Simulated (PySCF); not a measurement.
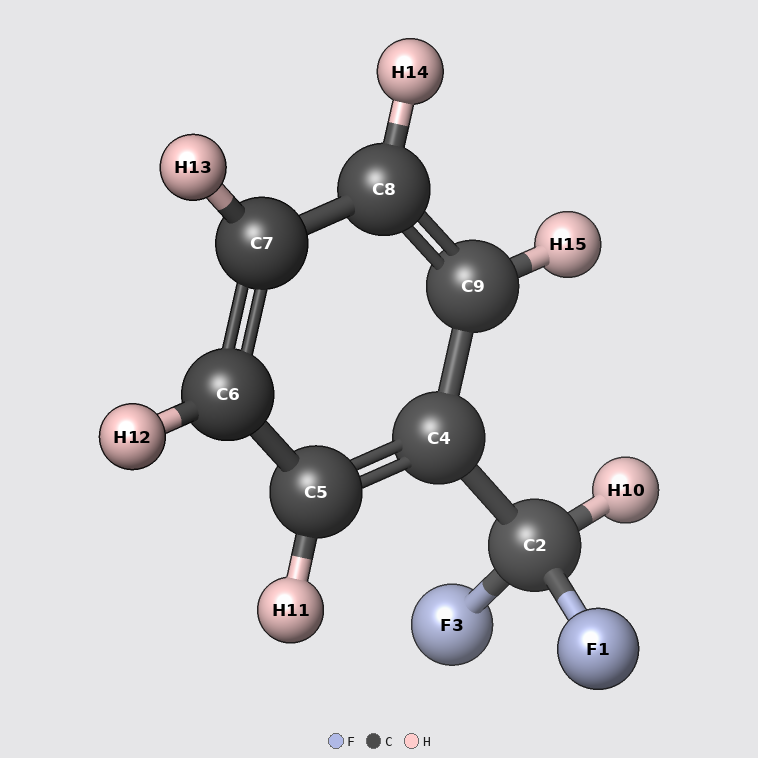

Computed geometry: GFN2-xTB optimisation. No frequency run is at hand to confirm it as a minimum. Method: B3LYP/pcJ-1 indirect spin-spin coupling, non-relativistic, gas phase (PySCF 2.14.0). Isotopes: 13C, 19F, 1H.

Give the spin–spin coupling constants of these pairs, with the number of bonds between them: F1/C2, C2/F3, F1/C4, F3/H10, F1/C5, F3/C9, F3/C5.

```csv
pair,bonds apart,J (Hz)
"F1, C2",1,−295.0
"C2, F3",1,−295.2
"F1, C4",2,23.1
"F3, H10",2,61.0
"F1, C5",3,1.8
"F3, C9",3,6.1
"F3, C5",3,2.4
```

Density functionals are unreliable for couplings to fluorine, so those rows may be far off.

Time and hardware: the B3LYP/pcJ-1 indirect spin-spin coupling run behind this (15 atoms in its input) needed 80 s of wall time on one thread (processor not recorded).
